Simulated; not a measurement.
**AlFH2S2: atomisation energy from a Python script**

How much energy holds AlFH2S2 together? Wanted for AlFH2S2: an atomisation energy.

All numbers are computed with the Python package of the program. Level of theory: MP2/6-31G*.

## (1) The system

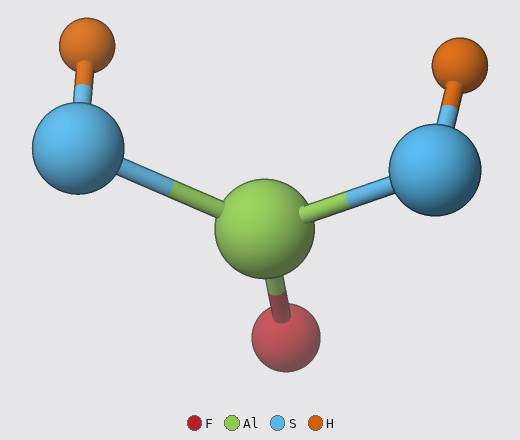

The starting structure, viewed from a chosen angle; fluorine red, aluminium green, sulfur blue, hydrogen orange.

The script holds or builds the structure itself.

## (2) Script

Input file alfh2s2.py:

```python
"""Energy to split AlFH2S2 into its atoms."""

from collections import Counter

import dft as az


def single_point(molecule, charge=0, unpaired=0):
    calc = molecule.calculation().basis(gaussian="6-31G*").correlation("MP2")
    if charge:
        calc = calc.charge(charge)
    if unpaired:
        calc = calc.spin("collinear", total=unpaired)
    return calc.run().report["free_energy_ev"]

geometry_ang = [
    ("F", [-1.0562, -2.0773, 0.2142]),
    ("Al", [-0.2437, -0.4699, 0.4138]),
    ("S", [1.9932, -0.4183, 0.4439]),
    ("S", [-1.3424, 1.4709, 0.613]),
    ("H", [2.0994, -0.2534, -0.9546]),
    ("H", [-1.4082, 1.684, -0.7765]),
]
geometry = az.Crystal.molecule()
for symbol, xyz in geometry_ang:
    geometry = geometry.atom(symbol, xyz)

# unpaired electrons of the ground-state atoms
unpaired = {"F": 1, "Al": 1, "S": 2, "H": 1}
counts = Counter(site.symbol for site in geometry.cartesian_sites)
atom_energy = {s: single_point(az.Crystal.molecule().atom(s, (0, 0, 0)), 0, unpaired[s]) for s in counts}
whole = single_point(geometry, 0, 0)
for s, e in atom_energy.items():
    print(f"{s:2s} x{counts[s]}  {e:14.5f} eV")
print(f"AlFH2S2: {whole:.5f} eV")
split = sum(counts[s] * e for s, e in atom_energy.items()) - whole
print(f"atomisation energy (no zero-point term): {split:.3f} eV, {split / sum(counts.values()):.3f} eV an atom")
```

## (3) The input behind the calls

The engine receives this input (first run):

```yaml
crystal:
  periodic: [false, false, false]
  atoms:
    - { symbol: F, position_ang: [0.0, 0.0, 0.0] }
basis:
  gaussian:
    orbitals: "6-31G*"
magnetization:
  spin_polarized: true
  initial_magnetization: 1.0
correlation:
  method: mp2
```

## (4) Launch

On the command line:

```
python alfh2s2.py
```

The log of the run:

```text
F  x1     -2707.18652 eV
Al x1     -6582.06022 eV
S  x2    -10817.97849 eV
H  x2       -13.55761 eV
AlFH2S2: -30970.11730 eV
atomisation energy (no zero-point term): 17.798 eV, 2.966 eV an atom
```

Run time: 1.4 s. Hardware: 1 thread of Arm Neoverse V1, shared host; peak memory 0.17 GiB.

## (5) What changed from run to run

The engine's inputs for some of the other runs:

Run 2, against run 1:

```diff
@@ -4 +4 @@
-    - { symbol: F, position_ang: [0.0, 0.0, 0.0] }
+    - { symbol: Al, position_ang: [0.0, 0.0, 0.0] }
```

Run 3, against run 1:

```diff
@@ -4 +4 @@
-    - { symbol: F, position_ang: [0.0, 0.0, 0.0] }
+    - { symbol: S, position_ang: [0.0, 0.0, 0.0] }
@@ -10 +10 @@
-  initial_magnetization: 1.0
+  initial_magnetization: 2.0
```

Run 4, against run 1:

```diff
@@ -4 +4 @@
-    - { symbol: F, position_ang: [0.0, 0.0, 0.0] }
+    - { symbol: H, position_ang: [0.0, 0.0, 0.0] }
```

Lines on the test bed's own set-up are left out of the output.

## (6) Run by run

From the records of these 5 runs:

| run | system | unpaired or total moment | energy (eV) | <S²> | iterations in all | CPU time (s) |
| --- | --- | --- | --- | --- | --- | --- |
| 1 | F | 1 | -2707.1865 | 0.75 | 30 | 0.04 |
| 2 | Al | 1 | -6582.0602 | 0.76 | 41 | 0.07 |
| 3 | S | 2 | -10817.9785 | 2.01 | 33 | 0.06 |
| 4 | H | 1 | -13.5576 | 0.75 | 10 | 0.01 |
| 5 | AlFH2S2 | not set | -30970.1173 | 0.00 | 14 | 0.79 |

Totals carry meaning only in balanced differences at one level of theory.

## (7) What came out

| quantity | value |
| --- | --- |
| atomisation energy, no zero point | 17.798 eV |
| runs compared | 5 |

**Reading.** Zero-point motion and spin-orbit terms of the atoms are left out, and both would lower it. 17.798 eV from the electronic energies, without the zero-point term. What to keep in mind:
- The geometry is a force-field or estimated start, not a minimum of this method, and the basis set is short of its limit. All parts are taken at fixed geometry, without zero-point energy.
- In double-zeta sets correlated atomisation energies come out some 10 to 15 % low.
